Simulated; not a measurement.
CHBClF

```tsv
atom	x (Å)	y (Å)	z (Å)
B	1.4557	-0.5439	0.1498
C	0.1518	-0.1893	0.4588
F	2.6571	-0.8721	-0.1373
Cl	-1.1613	-0.7929	-0.5047
H	-0.1255	0.4556	1.2804
```

Geometry: PBE0-D4/def2-TZVP.

Method: RKS PBE0-D4/def2-TZVPP.

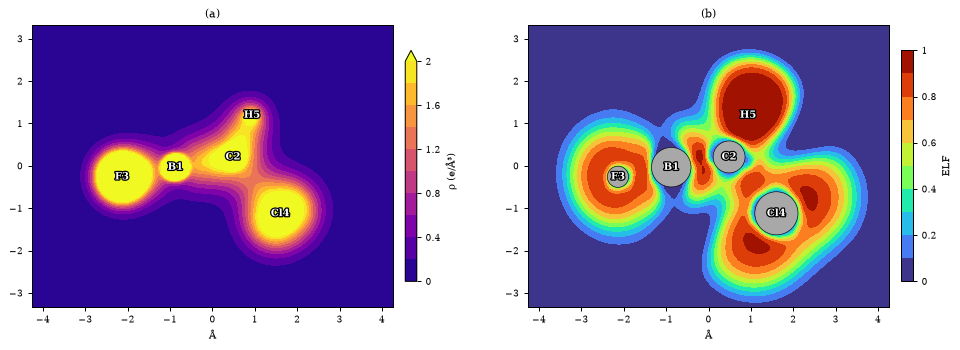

Figure 1. (a) electron density; (b) ELF on the molecular plane. Grey discs cover the atomic cores in the ELF map.

Q: Interpret the plot.

A:
- The plane passes through B, C, F, Cl and H nuclei.
- B–F (1.28 Å): ρ at the midpoint is about 2.5 e/Å³; the ELF peaks at about 0.85 between the atoms; a polar covalent bond.
- C–B (1.39 Å): ρ is about 1.8 e/Å³ halfway; the ELF peaks at about 0.90 between the atoms: localised, covalent bonding.
- C–Cl (1.74 Å): the density is about 1.4 e/Å³ at the midpoint; the ELF peaks at about 0.85 between the atoms, as expected for a covalent bond.
- C–H (1.08 Å): ρ is about 2 e/Å³ halfway; the ELF climbs to about 1 towards the hydrogen, as it does in any bond to H; a covalent bond by its length.
- The ELF also peaks beside Cl4 and F3, away from the bonds: lone-pair regions.

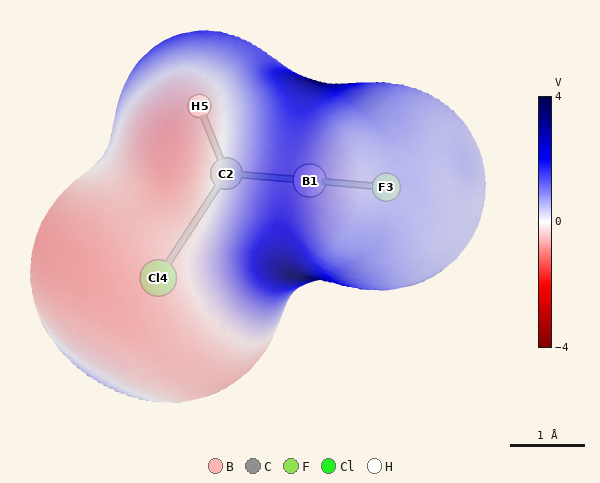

Figure 2. The molecular electrostatic potential painted on the density surface at 0.004 e/bohr³, seen at a tilt; the colour scale runs from red (negative) to blue (positive).

Q: Describe the electrostatic potential map.

A: The most negative region (about −0.8 V) lies over the π face of C2, the most positive (about +3.9 V) over B1. Cl4 shows a σ-hole: about +0.7 V at the tip opposite its bond, against about −0.5 V on its flanks.

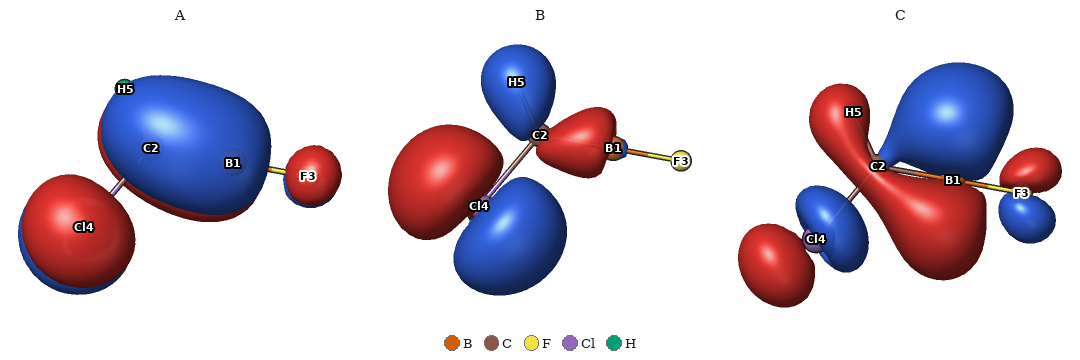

Figure 3. Three frontier orbitals at ±0.1 Å⁻³ᐟ² (blue and red are the two phases), in no order.

Q: Order the three orbitals by energy and name them.

A: B is the HOMO−1 (−8.70 eV). Its weight (Hirshfeld) is mainly on Cl4 (about 85 %) and C2 (about 10 %); it is symmetric in the molecular plane (an in-plane orbital: σ, lone-pair or in-plane π type); largely a lone pair of Cl4. A is the HOMO (−6.37 eV). Its weight (Hirshfeld) is mainly on C2 (about 40 %), Cl4 (about 30 %) and B1 (about 25 %); it changes sign across the molecular plane (π type); π-bonding across B1–C2; π-antibonding (a node) across C2–Cl4. C is the LUMO (−1.55 eV). By Hirshfeld shares it lies mainly on B1 (about 50 %), C2 (about 15 %), Cl4 (about 15 %) and F3 (about 10 %); it is symmetric in the molecular plane (an in-plane orbital: σ, lone-pair or in-plane π type).

Q: What is the HOMO–LUMO gap?

A: 4.82 eV between the orbital energies.

Time and hardware: the PBE0-D4/def2-TZVPP run behind this (5 atoms in its input) took 1.2 s of wall time on 2 threads of Intel Xeon Platinum 8488C. The command was `dft run in.yaml --threads 2 --pin off --events-out ev --progress --plain --max-ram 4352MiB`. The host was shared, and the program was a development build.
